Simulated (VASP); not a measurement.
## O on Ag(111): which site?

Which site of Ag(111) does O prefer, and what does it do to the work function?

Main program and level: VASP 6.6.1; PBE; plane waves and PAW (Ag), in the first sound run; inputs show where later runs differ.

## Step 1: The starting structure

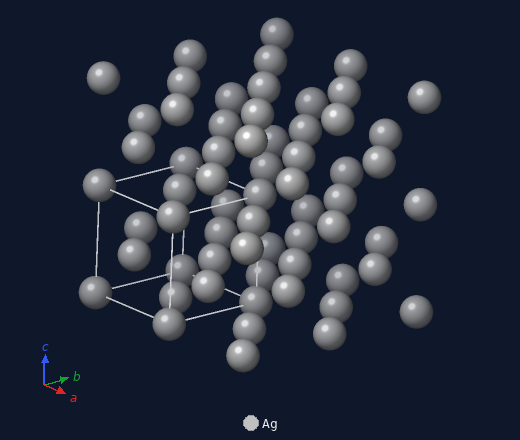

The starting structure, seen from a free direction (silver light grey). 2×2×2 cells are drawn. This picture shows the conventional cell, with its axes. Some periodic images of atoms are drawn too.

As a file:

```xyz
1
Lattice="0.0000 2.0727 2.0727 2.0727 0.0000 2.0727 2.0727 2.0727 0.0000" Properties=species:S:1:pos:R:3 pbc="T T T"
Ag    0.0000    0.0000    0.0000
```

## Step 2: The bulk reference

The surface energy counts from the bulk crystal, run with the slab's cutoff and functional on a dense mesh.

File INCAR:

```
SYSTEM = Ag
PREC = Normal
ENCUT = 440
EDIFF = 1E-06
NELM = 120
ISMEAR = 1
SIGMA = 0.15
LREAL = .FALSE.
ALGO = Fast
GGA = PE
NBANDS = 11
LASPH = .TRUE.
LORBIT = 11
LWAVE = .FALSE.
LCHARG = .FALSE.
KPAR = 4
```

File POSCAR:

```
Ag
1.0
    0.0000000000      2.0726934434      2.0726934434
    2.0726934434      0.0000000000      2.0726934434
    2.0726934434      2.0726934434      0.0000000000
Ag
1
Direct
    0.0000000000      0.0000000000      0.0000000000
```

File KPOINTS:

```
Automatic mesh
0
Gamma
19 19 19
0 0 0
```

PAW data sets: Ag (PBE family, release 64).

On the command line:

```sh
$ mpirun -np 4 vasp_std
```

What it wrote:

```text
[banner, memory and clock lines left out]
running    4 mpi-ranks, on    1 nodes
 distrk:  each k-point on    1 cores,    4 groups
 distr:  one band on    1 cores,    1 groups

 POSCAR found type information on POSCAR Ag
 POSCAR found :  1 types and       1 ions
 LDA part: xc-table for (Slater+PW92), standard interpolation
 POSCAR, INCAR and KPOINTS ok, starting setup
 FFT: planning ... GRIDC
 FFT: planning ... GRID_SOFT
 FFT: planning ... GRID
 WAVECAR not read
 entering main loop
       N       E                     dE             d eps       ncg     rms          rms(c)
DAV:   1     0.441467212528E+02    0.44147E+02   -0.50234E+03  5000   0.781E+02
DAV:   2    -0.237293984977E+01   -0.46520E+02   -0.44270E+02  5473   0.182E+02
DAV:   3    -0.295562676250E+01   -0.58269E+00   -0.58224E+00  5490   0.222E+01
DAV:   4    -0.295727436186E+01   -0.16476E-02   -0.16475E-02  5329   0.124E+00
DAV:   5    -0.295728796252E+01   -0.13601E-04   -0.13601E-04  5463   0.101E-01    0.466E+00
RMM:   6    -0.272276549804E+01    0.23452E+00   -0.43023E-01  4872   0.633E+00    0.305E+00
RMM:   7    -0.271671339784E+01    0.60521E-02   -0.84424E-03  5258   0.112E+00    0.181E+00
RMM:   8    -0.271424761057E+01    0.24658E-02   -0.63280E-04  5194   0.239E-01    0.181E-01
RMM:   9    -0.271422860354E+01    0.19007E-04   -0.10991E-04  5563   0.965E-02    0.655E-02
RMM:  10    -0.271423087265E+01   -0.22691E-05   -0.17367E-05  5353   0.344E-02    0.193E-02
RMM:  11    -0.271423193528E+01   -0.10626E-05   -0.47908E-06  4556   0.153E-02    0.582E-03
RMM:  12    -0.271423203165E+01   -0.96376E-07   -0.31044E-07  3556   0.475E-03
   1 F= -.27142320E+01 E0= -.27140365E+01  d E =-.586571E-03
```

The job ended after 7.6 s (4 MPI ranks of AMD EPYC 7R43, shared host; peak memory 0.42 GiB; 28 s of CPU time).

The logs omit lines about the potential files and the build; timing stands in the text.

OUTCAR, selected parts (step 2):

```text
ion  position               nearest neighbor table
   1  0.000  0.000  0.000-

  LATTYP: Found a face centered cubic cell.
 ALAT       =     4.1453868868

 Subroutine GETGRP returns: Found 48 space group operations
 (whereof 48 operations were pure point group operations)

The static configuration has the point symmetry O_h .

 Found    220 irreducible k-points:

   k-points           NKPTS =    220   k-points in BZ     NKDIM =    220   number of bands    NBANDS=     11

   dimension x,y,z NGX =    16 NGY =   16 NGZ =   16
   dimension x,y,z NGXF=    32 NGYF=   32 NGZF=   32

   ENCUT  =  440.0 eV  32.34 Ry    5.69 a.u.   5.01  5.01  5.01*2*pi/ulx,y,z

   NELECT =      11.0000    total number of electrons

 k-points in reciprocal lattice and weights: Automatic mesh
   0.00000000  0.00000000  0.00000000       0.000
   0.05263158  0.00000000  0.00000000       0.001
   0.10526316  0.00000000  0.00000000       0.001
   0.15789474  0.00000000  0.00000000       0.001
   0.21052632  0.00000000  0.00000000       0.001
   0.26315789  0.00000000  0.00000000       0.001
   0.31578947  0.00000000  0.00000000       0.001
   0.36842105  0.00000000  0.00000000       0.001
   0.42105263  0.00000000  0.00000000       0.001
[...]
-0.31578947  0.47368421  0.21052632       0.003
  -0.26315789  0.47368421  0.21052632       0.003

 average (electrostatic) potential at core
       1 -71.2503

 E-fermi :   7.9047

 k-point     1 :       0.0000    0.0000    0.0000
  band No.  band energies     occupation
    ...
      2       3.1869      2.00000
      3       3.1869      2.00000
      4       3.1869      2.00000
      5       4.1436      2.00000
      6       4.1436      2.00000
      7      23.7640      0.00000
      8      27.0846      0.00000
      9      27.0846      0.00000
     10      27.0846      0.00000
     11      31.7884      0.00000

 k-point     2 :       0.0526    0.0000    0.0000
  band No.  band energies     occupation
    ...
      2       3.1684      2.00000
      3       3.2096      2.00000
      4       3.2096      2.00000
      5       4.1350      2.00000
      6       4.1350      2.00000
      7      23.7706      0.00000
      8      26.3165      0.00000
      9      27.1077      0.00000
     10      27.1077      0.00000
     11      31.8325      0.00000

 k-point     3 :       0.1053    0.0000    0.0000
  band No.  band energies     occupation
    ...
      2       3.1241      2.00000
      3       3.2694      2.00000
      4       3.2694      2.00000
      5       4.1171      2.00000
      6       4.1171      2.00000
      7      23.5079      0.00000
      8      25.0238      0.00000
      9      27.1599      0.00000
     10      27.1599      0.00000
     11      31.0720      0.00000

  Total        0.0208269      0.0208269      0.0208269      0.0000000      0.0000000      0.0000000
  in kB        1.8736956      1.8736956      1.8736956      0.0000000      0.0000000      0.0000000
  external PRESSURE =       1.8736956 kB  Pullay stress =       0.0000000 kB

  energy-cutoff  :      440.00
  volume of cell :       17.81
      direct lattice vectors                 reciprocal lattice vectors
     0.000000000  2.072693443  2.072693443    -0.241232007  0.241232007  0.241232007
     2.072693443  0.000000000  2.072693443     0.241232007 -0.241232007  0.241232007
     2.072693443  2.072693443  0.000000000     0.241232007  0.241232007 -0.241232007

 POSITION                                       TOTAL-FORCE (eV/Angst)
 -----------------------------------------------------------------------------------
      0.00000      0.00000      0.00000         0.000000     -0.000000     -0.000000
 -----------------------------------------------------------------------------------
    total drift:                                0.000000     -0.000000     -0.000000

  FREE ENERGIE OF THE ION-ELECTRON SYSTEM (eV)
  ---------------------------------------------------
  free  energy   TOTEN  =        -2.7142320317 eV

  energy  without entropy=       -2.7136454606  energy(sigma->0) =       -2.71403651

 total charge
# of ion       s       p       d       tot
------------------------------------------
    1        0.408   0.272   9.157   9.838

[... 3 further parts left out ...]
```

This run has no spin polarisation. Its electron count is odd, so without a moment it is a metal by construction.

This step gave:

```
electronic cycles       : 12
electrons               : 11
free energy (TOTEN)     : -2.714 eV
energy at zero smearing : -2.714 eV
Fermi energy            : 7.905 eV
metallic                : yes
```

Energy at zero smearing: -2.71404 eV.

(Continued in part 2 of 7.)

[Lines on the potential files, build, host, timing and source positions are cut from VASP's logs without a mark.]

[Logs are printed without paths, hosts, clocks, repeated set-up lines and the standing remarks that a program may print on its own settings, such as how far it seeks lower states.]

[Hosts, paths, dates, database ids (printed as entryN), source tags and the programs' standing remarks are cut or masked in the printed files.]

[Runs that stopped without an error message from VASP are left out.]

[In band tables of VASP the shares of atoms and orbitals are scaled to a sum of 1 inside the atoms' spheres.]
